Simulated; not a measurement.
# H$_{5}$NOSiZn (SMILES [NH2][Zn][O][SiH3]): what the fields show

Input

```
crystal:
  periodic: [false, false, false]
  atoms:
    - {symbol: N, position_ang: [-1.853445, 0.971801, -1.807551]}
    - {symbol: O, position_ang: [0.897628, -0.463713, -0.042130]}
    - {symbol: Si, position_ang: [2.427682, -1.035258, -0.158476]}
    - {symbol: Zn, position_ang: [-0.400029, 0.241939, -1.013115]}
    - {symbol: H, position_ang: [-2.309391, 0.402128, -2.516849]}
    - {symbol: H, position_ang: [-1.727008, 1.899325, -2.206599]}
    - {symbol: H, position_ang: [2.527544, -2.195883, -1.107430]}
    - {symbol: H, position_ang: [2.909351, -1.498567, 1.179360]}
    - {symbol: H, position_ang: [3.386434, 0.010740, -0.652685]}
basis:
  gaussian: {orbitals: def2-TZVPD}
hamiltonian: {xc: pbe0}
output: {forces: true, orbitals: {seedname: orbitals}}
```

Run with:

```sh
dft run input.yaml --threads 2 --pin off --max-ram 5220MiB --events-out events.jsonl --progress --plain --runs-dir runs
```

Geometry: PBE0-D4/def2-SVP.

Level of theory: isolated molecule in a Gaussian basis; Kohn-Sham density functional theory, functional PBE0.

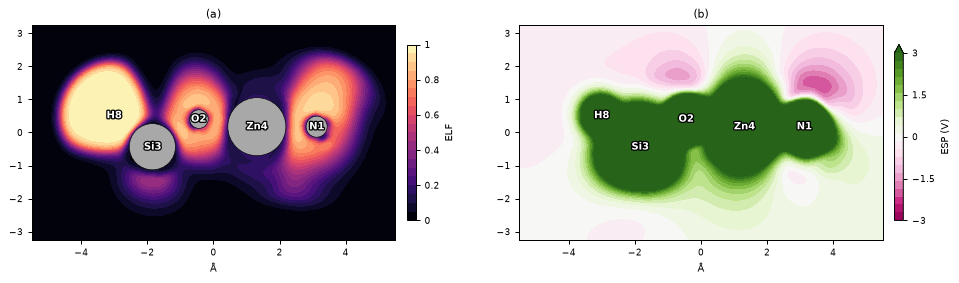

Figure 1. (a) ELF; (b) electrostatic potential on the plane of atoms N1, Zn4 and O2. Grey discs cover the atomic cores in the ELF map.

### What do the fields say about this system?

The plane passes through N, O, Si, Zn and H nuclei.
Si–O (1.64 Å): the ELF peaks at about 0.85 between the atoms; a polar covalent bond.
Zn–O (1.77 Å): the ELF peaks at about 0.85 in the valence shell of O, 0.6 Å from its nucleus, and is about 0.20 at the midpoint.
Zn–N (1.81 Å): the ELF peaks at about 0.85 in the valence shell of N, 0.6 Å from its nucleus, and is about 0.30 at the midpoint.
Si–H (1.50 Å): the ELF climbs to about 1 towards the hydrogen, as it does in any bond to H.
The ELF also peaks beside N1 and O2, away from the bonds: lone-pair regions.
In this plane, outside the dense part of the molecule, the potential is most negative (−2.1 V) near N1.

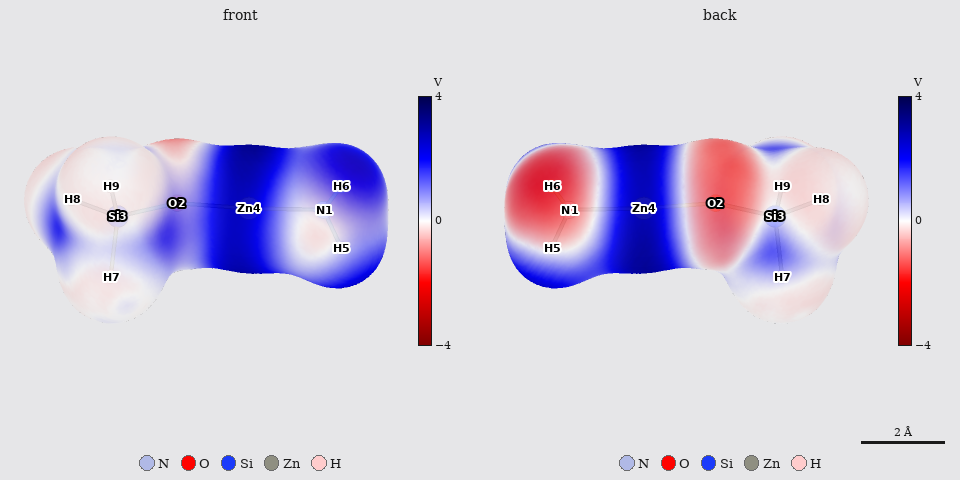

Figure 2. The electrostatic potential painted on the density surface at 0.004 e/bohr³, seen from the front and from behind; the colour scale runs from red (negative) to blue (positive).

### Which sites attract a positive test charge, and which a negative one?

A positive charge is drawn to the negative regions and a negative charge to the positive ones. The most negative region (about −1.7 V) lies over N1, the most positive (about +3.1 V) over Zn4. N1 is a likely acceptor of a hydrogen bond.

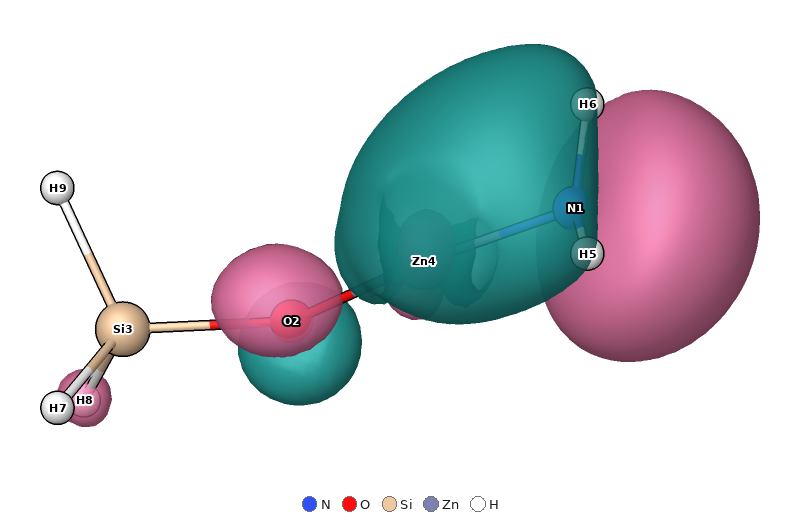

Figure 3. One frontier orbital at ±0.08 Å⁻³ᐟ² (teal and pink are the two phases), seen at a tilt.

### Which orbital is it: HOMO or LUMO?

The HOMO, at −7.37 eV. By Hirshfeld shares it lies mainly on N1 (about 70 %) and Zn4 (about 15 %); largely a lone pair of N1.

Time and hardware: the run behind this (9 atoms in its input) took 3.3 s on 2 threads of AMD EPYC 9B45 (Zen 5). The host was shared, so the time is rough. The program was a development build.
